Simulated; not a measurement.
# Simulated STM of CO on honeycomb SiC, hollow site

What would an STM show on CO on honeycomb SiC, hollow site at several biases?

Method: plane-wave DFT, PBE-D3(BJ), built-in PAW, in the first sound run; inputs show where later runs differ.

### 1. The structure

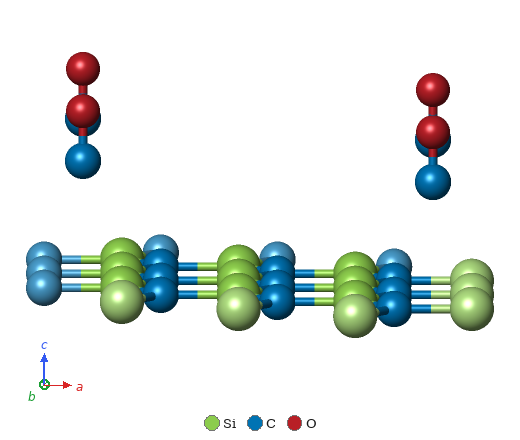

The cell as given, nearly edge on (silicon green, carbon blue, oxygen red). Some periodic images of atoms are drawn too.

The cell holds 20 atoms: 9 Si, 10 C and 1 O. Its edges and angles: a = 9.300 Å, b = 9.300 Å, c = 21.250 Å, α = 90.0°, β = 90.0°, γ = 120.0°. Vacuum lies along c.

### 2. Relaxation

The structure is relaxed first, because levels and dipoles at a surface follow the positions of the outer atoms.

Contents of input.yaml:

```yaml
crystal:
  lattice:
    - [9.3, 0.0, 0.0]
    - [-4.65, 8.0540362552, 0.0]
    - [0.0, 0.0, 21.25034]
  atoms:
    - { symbol: Si, position: [0.11111111, 0.22222222, 0.3999936001] }
    - { symbol: Si, position: [0.11111111, 0.55555556, 0.3999936001] }
    - { symbol: Si, position: [0.11111111, 0.88888889, 0.3999936001] }
    - { symbol: C, position: [0.22222222, 0.11111111, 0.3999936001] }
    - { symbol: C, position: [0.22222222, 0.44444444, 0.3999936001] }
    - { symbol: C, position: [0.22222222, 0.77777778, 0.3999936001] }
    - { symbol: Si, position: [0.44444444, 0.22222222, 0.3999936001] }
    - { symbol: Si, position: [0.44444444, 0.55555556, 0.3999936001] }
    - { symbol: Si, position: [0.44444444, 0.88888889, 0.3999936001] }
    - { symbol: C, position: [0.55555556, 0.11111111, 0.3999936001] }
    - { symbol: C, position: [0.55555556, 0.44444444, 0.3999936001] }
    - { symbol: C, position: [0.55555556, 0.77777778, 0.3999936001] }
    - { symbol: Si, position: [0.77777778, 0.22222222, 0.3999936001] }
    - { symbol: Si, position: [0.77777778, 0.55555556, 0.3999936001] }
    - { symbol: Si, position: [0.77777778, 0.88888889, 0.3999936001] }
    - { symbol: C, position: [0.88888889, 0.11111111, 0.3999936001] }
    - { symbol: C, position: [0.88888889, 0.44444444, 0.3999936001] }
    - { symbol: C, position: [0.88888889, 0.77777778, 0.3999936001] }
    - { symbol: O, position: [0.0, 0.0, 0.6000063999] }
    - { symbol: C, position: [0.0, 0.0, 0.545873619] }
kpoints:
  mp_grid: { grid: [4, 4, 1] }
hamiltonian:
  xc: pbe
  dispersion: d3bj
scf:
  occupations: { method: fermi_dirac, width: 0.05 }
  convergence: { dr2_threshold: 1.0e-08 }
efield:
  axis: 3
  dipole_correction: true
  ramp_position: 0.97
  ramp_width: 0.06
relax:
  f_tol: 0.015
  max_steps: 90
  constraints: [{ sites: [0] }]
output:
  write_potential: true
  write_density: true
  volumetric_format: npy
```

The run is started by

```bash
dft run input.yaml --threads 4 --pin off --max-ram 6144MiB --backend cpu --events-out ev --progress --plain --runs-dir out
```

Numbers of over 12 decimals in the logs are rounded to 6 here.

The program printed:

```text
Warning: crystal.symmetry: narrowed to the stabiliser of the relax constraints — unitary ops 6 → 2; lowered at sites 0, 2, 14 (the operations that carried what is held of a site onto what its image site leaves free; the constrained walk keeps no symmetry that its constraints do not admit)
Engine: dft, x86_64-unknown-linux-gnu
Pseudopotentials: kind: paw
Pseudopotential: Si, paw, valence charge 4, recommended cutoff 420 eV (normal), Si.paw
Pseudopotential: C, paw, valence charge 4, recommended cutoff 420 eV (normal), C.paw
Pseudopotential: O, paw, valence charge 6, recommended cutoff 420 eV (normal), O.paw
Functional definition: PBE
  parameter kappa = 0.804
  parameter beta = 0.066725
  exchange = pbe_x(kappa = kappa, mu = beta*pi^2/3)
  correlation = pbe_c(beta = beta)
Crystal: 20 atoms, lattice volume = 1591.704 Å³
Basis set: ecut = 420 eV, 31199 PW (Γ), exchange–correlation on 128×128×288 points (8 copies of the dense FFT grid, shifted against one another)
Bands: 61, of which v1, the nominal top of the filled ones, is band 41 counted from 1 (40 counted from 0)
Symmetry: 2 space group operations
k-points: 7 of 16 (time reversal used)
Non-local potential: Si, projectors of the file, l = 0: 2, l = 1: 2, l = 2: 2
Non-local potential: C, projectors of the file, l = 0: 2, l = 1: 2, l = 2: 1
Non-local potential: O, projectors of the file, l = 0: 2, l = 1: 2, l = 2: 1
PAW form: soft (Blöchl's): semilocal exchange-correlation on the pseudo side does not see the compensation charge
PAW one-centre angular grid: Si, 110 points (default); XC on 64 Gauss nodes
PAW one-centre angular grid: C, 110 points (default); XC on 64 Gauss nodes
PAW one-centre angular grid: O, 110 points (default); XC on 64 Gauss nodes
Initial density: superposition of atomic densities (neutral atoms: chi_scale 0, normalization atom), corrected by the library's trained network
Initial wavefunctions: pseudopotential atomic-orbital guess
Functional: x = pbe(κ = 0.804, μ = 0.219515), c = pbe(β = 0.066725)
SCF iter   1: F=—  HF=-8794.309752 eV  |F-HF|=—  |Δ(HF+E_count)|=         —  Δρ=1.50e-3  dr2=8.90e-2  ethr=1.77e-3  p=-0.229 e·Å  D=-2.61e-2 V/Å  ΔV_dip=0.55 eV  dr2_dipole=9.74e-3  V_vac-E_F(+/−)=4.45/3.90 eV  ⟨swp⟩=11.4  Hψ=2890  notcnv=0  defer=14
efield: sawtooth ramp at fractional position 0.9700 (set: `efield.ramp_position`, or a place that a band, a saddle search or an elastic batch's reference lends), width 0.0600; the density the first Hamiltonian is built on has a dipole p = -0.229 e·Å; the dipole correction subtracts the counter field D = -2.61e-2 V/Å, which shifts the + side's vacuum level by +0.55 eV against the − side's; the planar-averaged density in the ramp window peaks in size at 2.3e-5 e/Å³
preconditioner: auto → Resta (q_TF=auto, 1.664 Å⁻¹)  ε∞=1.7  [insulator: Δε(μ)=2.500 eV  Ē_g=9.921 eV  σ=0.050 eV  W_gap=1.00  n_scr=124 (ndim 8)  ℏωp=8.3 eV  f_vac=0.745  D(μ)=0.00/eV (n_scr^D=0)  ε∞_Penn≈1.7  vacuum switching on, ρ_ref=7.1e-3 e/Å³]
SCF iter   2: F=—  HF=-8794.290818 eV  |F-HF|=—  |Δ(HF+E_count)|=   1.89e-2  Δρ=7.70e-4  dr2=1.82e-2  ethr=1.08e-4  p=-0.072 e·Å  D=-8.20e-3 V/Å  ΔV_dip=0.17 eV  dr2_dipole=1.11e-4  V_vac-E_F(+/−)=4.10/3.92 eV  ⟨swp⟩=3.0  Hψ=798  notcnv=0  defer=83
SCF iter   3: F=—  HF=-8794.292122 eV  |F-HF|=—  |Δ(HF+E_count)|=   1.30e-3  Δρ=3.91e-4  dr2=4.39e-3  ethr=2.22e-5  p=-0.037 e·Å  D=-4.21e-3 V/Å  ΔV_dip=0.09 eV  dr2_dipole=3.69e-4  V_vac-E_F(+/−)=3.95/3.86 eV  ⟨swp⟩=2.0  Hψ=618  notcnv=0  defer=83
SCF iter   4: F=—  HF=-8794.292569 eV  |F-HF|=—  |Δ(HF+E_count)|=   4.47e-4  Δρ=2.31e-4  dr2=8.49e-4  ethr=5.35e-6  p=-0.004 e·Å  D=-4.78e-4 V/Å  ΔV_dip=0.01 eV  dr2_dipole=4.88e-6  V_vac-E_F(+/−)=3.88/3.87 eV  ⟨swp⟩=2.0  Hψ=784  notcnv=0  defer=83
SCF iter   5: F=—  HF=-8794.292598 eV  |F-HF|=—  |Δ(HF+E_count)|=   2.92e-5  Δρ=1.02e-4  dr2=1.88e-4  ethr=1.04e-6  p=0.002 e·Å  D=2.32e-4 V/Å  ΔV_dip=-0.00 eV  dr2_dipole=7.50e-6  V_vac-E_F(+/−)=3.86/3.86 eV  ⟨swp⟩=2.0  Hψ=617  notcnv=0  defer=83
SCF iter   6: F=—  HF=-8794.292604 eV  |F-HF|=—  |Δ(HF+E_count)|=   5.90e-6  Δρ=2.65e-5  dr2=1.40e-5  ethr=2.29e-7  p=0.000 e·Å  D=2.67e-5 V/Å  ΔV_dip=-0.00 eV  dr2_dipole=5.88e-7  V_vac-E_F(+/−)=3.86/3.86 eV  ⟨swp⟩=2.0  Hψ=496  notcnv=0  defer=83
SCF iter   7: F=—  HF=-8794.292300 eV  |F-HF|=—  |Δ(HF+E_count)|=   3.05e-4  Δρ=1.19e-5  dr2=2.97e-6  ethr=1.71e-8  p=-0.001 e·Å  D=-7.15e-5 V/Å  ΔV_dip=0.00 eV  dr2_dipole=5.20e-10  V_vac-E_F(+/−)=3.86/3.86 eV  ⟨swp⟩=2.0  Hψ=540  notcnv=0  defer=83
SCF iter   8: F=—  HF=-8794.292545 eV  |F-HF|=—  |Δ(HF+E_count)|=   2.46e-4  Δρ=2.44e-6  dr2=6.22e-8  ethr=3.63e-9  p=-0.001 e·Å  D=-9.50e-5 V/Å  ΔV_dip=0.00 eV  dr2_dipole=1.67e-11  V_vac-E_F(+/−)=3.86/3.86 eV  ⟨swp⟩=2.0  Hψ=569  notcnv=0  defer=83
SCF iter   9: F=-8794.292546 eV  HF=-8794.292546 eV  |F-HF|=2.00e-9  |Δ(HF+E_count)|=   3.38e-7  Δρ=6.04e-7  dr2=7.85e-9  ethr=1.22e-11  p=-0.001 e·Å  D=-1.02e-4 V/Å  ΔV_dip=0.00 eV  dr2_dipole=1.34e-10  V_vac-E_F(+/−)=3.86/3.86 eV  ⟨swp⟩=9.1  Hψ=2685  notcnv=0
SCF 1 converged in 9 iterations: F = -8794.292546 eV  dr2 = 7.85e-9
  greatest PAW one-centre occupation: 0.894 electrons in one spin orbital (limit 2), on the O atom at site 18 (counted from 0), in its partial waves of l = 0
relax step   1: F+E_penalty+E_count = -8794.29254579 eV  Δ(F+E_penalty+E_count) = +0.000e0 eV  max|allowed force component| = 1.526e0 eV/Å  Δτ_max = 0.0000 Å  (9 SCF iters, accepted)
Initial density: handed on by an earlier stage of this run
Initial wavefunctions: those handed on with the density
iter 1 solved again at ethr=1.37e-4 eV; its pass at ethr=3.10e-3 eV (dr2=1.12e-1 eV) is discarded
SCF iter   1: F=—  HF=-8794.322378 eV  |F-HF|=—  |Δ(HF+E_count)|=         —  Δρ=5.08e-3  dr2=1.17e-1  ethr=1.37e-4  p=-0.001 e·Å  D=-1.02e-4 V/Å  ΔV_dip=0.00 eV  dr2_dipole=2.98e-4  V_vac-E_F(+/−)=3.84/3.84 eV  ⟨swp⟩=2.0  Hψ=1560  notcnv=0  defer=83
efield: sawtooth ramp at fractional position 0.9700 (set: `efield.ramp_position`, or a place that a band, a saddle search or an elastic batch's reference lends), width 0.0600; the density the first Hamiltonian is built on has a dipole p = -0.001 e·Å; the dipole correction subtracts the counter field D = -1.02e-4 V/Å, which shifts the + side's vacuum level by +0.00 eV against the − side's; the planar-averaged density in the ramp window peaks in size at 1.6e-7 e/Å³
[...]
efield: sawtooth ramp at fractional position 0.9700 (set: `efield.ramp_position`, or a place that a band, a saddle search or an elastic batch's reference lends), width 0.0600; the density the first Hamiltonian is built on has a dipole p = 0.018 e·Å; the dipole correction subtracts the counter field D = 2.09e-3 V/Å, which shifts the + side's vacuum level by -0.04 eV against the − side's; the planar-averaged density in the ramp window peaks in size at 1.9e-7 e/Å³
preconditioner: auto → Resta (q_TF=auto, 1.664 Å⁻¹)  ε∞=1.7  [insulator: Δε(μ)=2.456 eV  Ē_g=9.890 eV  σ=0.050 eV  W_gap=1.00  n_scr=124 (ndim 8)  ℏωp=8.3 eV  f_vac=0.745  D(μ)=0.00/eV (n_scr^D=0)  ε∞_Penn≈1.7  vacuum switching on, ρ_ref=7.1e-3 e/Å³]
SCF iter   2: F=—  HF=-8794.305614 eV  |F-HF|=—  |Δ(HF+E_count)|=   1.05e-4  Δρ=9.39e-5  dr2=8.89e-5  ethr=5.86e-7  p=0.022 e·Å  D=2.52e-3 V/Å  ΔV_dip=-0.05 eV  dr2_dipole=5.06e-6  V_vac-E_F(+/−)=3.80/3.85 eV  ⟨swp⟩=2.0  Hψ=784  notcnv=0  defer=83
SCF iter   3: F=—  HF=-8794.305391 eV  |F-HF|=—  |Δ(HF+E_count)|=   2.23e-4  Δρ=5.25e-5  dr2=2.62e-5  ethr=1.08e-7  p=0.019 e·Å  D=2.20e-3 V/Å  ΔV_dip=-0.05 eV  dr2_dipole=5.25e-8  V_vac-E_F(+/−)=3.80/3.85 eV  ⟨swp⟩=2.0  Hψ=631  notcnv=0  defer=83
SCF iter   4: F=—  HF=-8794.305394 eV  |F-HF|=—  |Δ(HF+E_count)|=   3.07e-6  Δρ=2.66e-5  dr2=1.04e-5  ethr=3.19e-8  p=0.018 e·Å  D=2.06e-3 V/Å  ΔV_dip=-0.04 eV  dr2_dipole=2.14e-7  V_vac-E_F(+/−)=3.80/3.84 eV  ⟨swp⟩=2.0  Hψ=505  notcnv=0  defer=83
SCF iter   5: F=—  HF=-8794.305392 eV  |F-HF|=—  |Δ(HF+E_count)|=   1.66e-6  Δρ=5.14e-6  dr2=2.52e-7  ethr=1.27e-8  p=0.019 e·Å  D=2.11e-3 V/Å  ΔV_dip=-0.04 eV  dr2_dipole=5.55e-10  V_vac-E_F(+/−)=3.80/3.84 eV  ⟨swp⟩=2.0  Hψ=545  notcnv=0  defer=83
SCF iter   6: F=—  HF=-8794.305649 eV  |F-HF|=—  |Δ(HF+E_count)|=   2.56e-4  Δρ=9.52e-7  dr2=1.43e-8  ethr=3.07e-10  p=0.018 e·Å  D=2.10e-3 V/Å  ΔV_dip=-0.04 eV  dr2_dipole=3.94e-11  V_vac-E_F(+/−)=3.80/3.84 eV  ⟨swp⟩=2.0  Hψ=561  notcnv=0  defer=83
SCF iter   7: F=-8794.305649 eV  HF=-8794.305649 eV  |F-HF|=3.54e-9  |Δ(HF+E_count)|=   4.80e-9  Δρ=4.86e-7  dr2=5.81e-9  ethr=1.22e-11  p=0.018 e·Å  D=2.10e-3 V/Å  ΔV_dip=-0.04 eV  dr2_dipole=1.25e-12  V_vac-E_F(+/−)=3.80/3.84 eV  ⟨swp⟩=9.0  Hψ=2523  notcnv=0
SCF 4 converged in 7 iterations: F = -8794.305649 eV  dr2 = 5.81e-9
relax step   4: F+E_penalty+E_count = -8794.30564885 eV  Δ(F+E_penalty+E_count) = -1.714e-4 eV  max|allowed force component| = 8.038e-3 eV/Å  Δτ_max = 0.0051 Å  (7 SCF iters, accepted)
NSCF: frozen V_eff on 7 k-points
the band table was solved once a step of the walk had ended and its energy, with any forces and stress, was formed, with the checks that follow a solve (3332 applications of the Hamiltonian). They found nothing against the state; the energy, forces and stress were not computed again (output.eigenvalues in the input reference)
WARN: The output density's exchange-correlation potential varies sharply where the density is thin. Do not read a vacuum level from v_tot or v_xc, or from such a field of the output density. On a cell that repeats whose density bears no net charge and no dipole along the vacuum's axis use v_es (v_loc + v_h of the components); under efield.dipole_correction with no amplitude use v_es + v_field, which holds any externa [...]
SCF converged after 7 iterations
Free energy (F): -8794.305649 eV
Harris-Foulkes:  -8794.305649 eV  (|F-HF|=3.54e-9)
Internal energy: -8794.305649 eV  (E = F + TS)
E sigma→0 (E₀):  -8794.305649 eV
Fermi energy:    -1.973168 eV
Dipole field:    D = 0.002101 V/Å  (p = 0.018484 e·Å, saw-weighted, corrected)
Work function:   Φ+ = 3.7996 eV   Φ− = 3.8443 eV
Levels:          The Fermi level and band energies are counted from a zero that moves with the ramp; work functions are not
--- Per-component energies (eV) ---
  E_band       = -765.372252
  E_kinetic    = 1434.777476
  E_local      = -21968.968694  (includes V_loc(G=0)·N_el)
  E_nonlocal   = 551.585309
  E_hartree    = 10222.382667
  E_xc         = -1047.504960
  E_vxc        = -1104.267462  (∫ρ·V_xc dr)
  E_paw        = -5764.810878  (= ΣΔE_a)
  E_vpaw       = -123.551809  (= ΣTr[D̂ρ^β])
  E_aug_tail   = 0.002574  (compensation charges beyond the density's cutoff)
  E_efield     = 0.000019  (sawtooth field / dipole correction)
  E_vefield    = 0.284995  (∫n·V_field dr)
  E_ewald      = 7780.554687
  E_disp       = -2.323849  (pairwise vdW)
  E_smearing   = -0.000000  (= −TS)
  E_closure    = 0.000000  (closes the sum)
  Σ components = -8794.305649   (vs F -8794.305649, Δ=0.00e0)
--- Forces (eV/Å), atoms counted from 1 ---
  atom   1  Si     0.00000000    -0.00998050     0.00199531
  atom   2  Si    -0.00003942    -0.00000899    -0.00090163
  atom   3  Si    -0.00803845     0.00399487    -0.00096700
  atom   4  C      0.00299612     0.00257745    -0.00159320
  atom   5  C      0.00000000     0.00222572    -0.00099283
  atom   6  C      0.00191485    -0.00095642     0.00167817
  atom   7  Si    -0.00364434    -0.00194492     0.00153368
  atom   8  Si     0.00003942    -0.00000899    -0.00090163
  atom   9  Si     0.00000000     0.00000510    -0.00127748
  atom  10  C      0.00000000     0.00067504     0.00003394
  atom  11  C      0.00053527    -0.00042908    -0.00009910
  atom  12  C     -0.00191485    -0.00095642     0.00167817
  atom  13  Si     0.00364434    -0.00194492     0.00153368
  atom  14  Si     0.00000000     0.00480466     0.00058478
  atom  15  Si     0.00803845     0.00399487    -0.00096700
  atom  16  C     -0.00299612     0.00257745    -0.00159320
  atom  17  C     -0.00053527    -0.00042908    -0.00009910
  atom  18  C      0.00000000    -0.00444525     0.00009512
  atom  19  O      0.00000000     0.00001991     0.00783838
  atom  20  C      0.00000000     0.00023443    -0.00754346
  max |Σ_I F_I| component: 3.56e-5 eV/Å
--- Band table (eV; the first three rows and the last of 7) ---
  k-point 0: bands = [... 37 lower, -4.5053, -4.5053, -3.1738, -3.1738, -0.7190, -0.7184, -0.2326, -0.2324, ... 16 higher]
  k-point 1: bands = [... 37 lower, -4.6024, -4.3028, -3.4410, -3.4388, -0.5802, -0.5754, -0.2550, -0.1969, ... 16 higher]
  k-point 2: bands = [... 37 lower, -4.0254, -4.0199, -3.9974, -3.8708, -0.6778, -0.4338, -0.3700, -0.0202, ... 16 higher]
  k-point 6: bands = [... 37 lower, -4.0607, -3.9250, -3.9199, -3.6014, -0.6593, -0.5158, -0.4559, -0.3261, ... 16 higher]
--- Relaxed structure (4 steps of the walk, 4 accepted, 0 SCFs on fresh bases) ---
  F+E_penalty+E_count = -8794.30564885 eV   max|allowed force component| = 8.038e-3 eV/Å
  atoms:
    - { symbol: Si, position: [0.11111111, 0.22222222, 0.3999936001] }
    - { symbol: Si, position: [0.111211, 0.555739, 0.400547] }
    - { symbol: Si, position: [0.111108, 0.889157, 0.399986] }
    - { symbol: C, position: [0.222404, 0.111334, 0.399370] }
    - { symbol: C, position: [0.222265, 0.444529, 0.400782] }
    - { symbol: C, position: [0.222262, 0.778001, 0.400735] }
    - { symbol: Si, position: [0.444528, 0.222395, 0.399820] }
    - { symbol: Si, position: [0.444528, 0.555739, 0.400547] }
    - { symbol: Si, position: [0.444526, 0.889051, 0.400536] }
    - { symbol: C, position: [0.555640, 0.111280, 0.400105] }
    - { symbol: C, position: [0.555640, 0.444623, 0.400110] }
    - { symbol: C, position: [0.555739, 0.778001, 0.400735] }
    - { symbol: Si, position: [0.777867, 0.222395, 0.399820] }
    - { symbol: Si, position: [0.777868, 0.555735, 0.399810] }
    - { symbol: Si, position: [0.778050, 0.889157, 0.399986] }
    - { symbol: C, position: [0.888930, 0.111334, 0.399370] }
    - { symbol: C, position: [0.888982, 0.444623, 0.400110] }
    - { symbol: C, position: [0.888930, 0.777860, 0.399329] }
    - { symbol: O, position: [1.0240736473760347e-5, 2.0481472947520695e-5, 0.602575] }
    - { symbol: C, position: [-7.373013169235358e-5, -0.00014746, 0.549121] }
```

It took 42 s on 4 threads of Intel Xeon Platinum 8488C (Sapphire Rapids), shared host; peak memory 2.4 GiB.

Relaxation path:

| step | energy less that of the first step (eV) | largest force component (eV/Å) |
| --- | --- | --- |
| 1 | 0.0000 | 1.5263 |
| 2 | -0.0123 | 0.1683 |
| 3 | -0.0129 | 0.0907 |
| 4 | -0.0131 | 0.0080 |

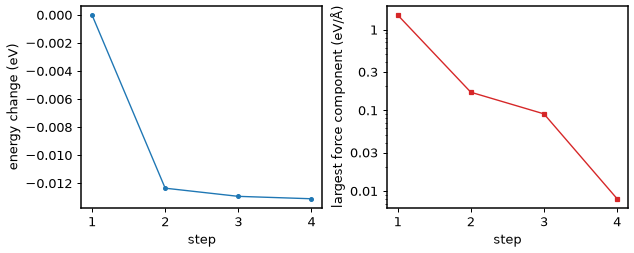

Energy and largest force along the relaxation.

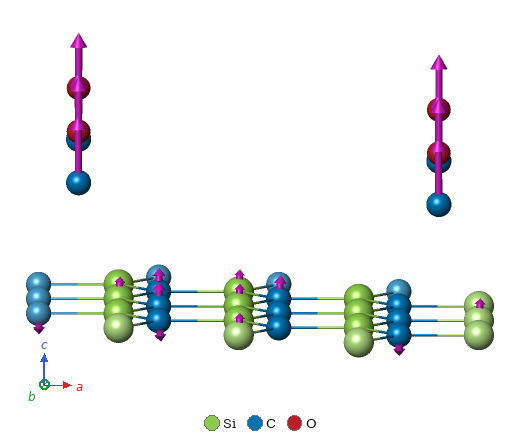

Displacements in the relaxation, exaggerated; the longest in the cell stands for 0.07 Å. Some periodic images of atoms are drawn too.

The atoms that moved most (Å):

| atom | dx | dy | dz | length |
| --- | --- | --- | --- | --- |
| C20 | 0.000 | -0.001 | 0.069 | 0.069 |
| O19 | 0.000 | 0.000 | 0.055 | 0.055 |
| C5 | 0.000 | 0.001 | 0.017 | 0.017 |
| C6 | -0.001 | 0.002 | 0.016 | 0.016 |
| C12 | 0.001 | 0.002 | 0.016 | 0.016 |
| C18 | 0.000 | 0.001 | -0.014 | 0.014 |
| C16 | -0.001 | 0.002 | -0.013 | 0.013 |
| C4 | 0.001 | 0.002 | -0.013 | 0.013 |

Numbers from this step:

- gap on the k-mesh: 2.455 eV
- dipole along the normal: 0.01848 e·Å
- step between the vacuum levels: -0.04465 eV
- ionisation energy, upper face: 5.000 eV
- electron affinity, upper face: 2.545 eV
- ionisation energy, lower face: 5.045 eV

The relaxation took 4 steps and lowered the energy by 0.013 eV; the largest force on the free atoms ends at 0.0080 eV/Å.

The gap is 2.45 eV, with the valence edge 5.00 eV and the conduction edge 2.55 eV under the upper vacuum level.

(Part 1 of 3 ends here.)

[Logs are printed without paths, hosts, clocks, repeated set-up lines and the standing remarks that a program may print on its own settings, such as how far it seeks lower states.]

[Hosts, paths, dates, database ids (printed as entryN), source tags and the programs' standing remarks are cut or masked in the printed files.]
